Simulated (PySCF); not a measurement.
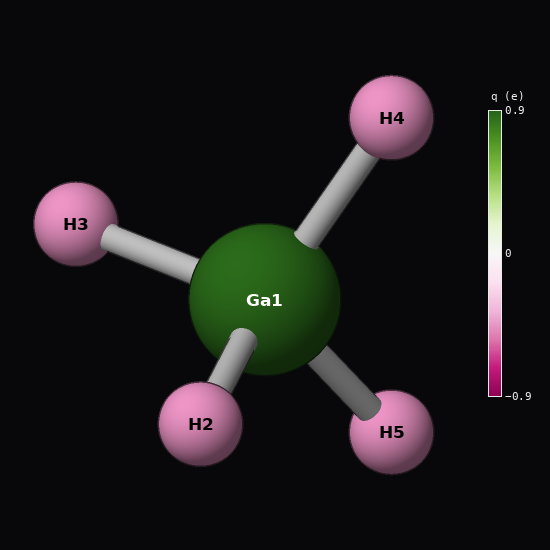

Atoms are coloured by their atomic polar tensor charges. Charge −1, singlet. The computed structure is the end point of a PBE0/def2-TZVPD optimisation. Properties computed with RKS-based PBE0, Ga def2-TZVPD, H def2-TZVPD; non-relativistic; density fitting (PySCF 2.14.0).

List the atomic polar tensor charges.

```
atom  value (e)
 Ga1       0.88
  H2      −0.47
  H3      −0.47
  H4      −0.47
  H5      −0.47
```

Timing: the PySCF run behind this (5 atoms in its input) took 46 s of wall time on 2 threads of AMD EPYC (Zen 3). The host was shared with other jobs, which can slow a run.
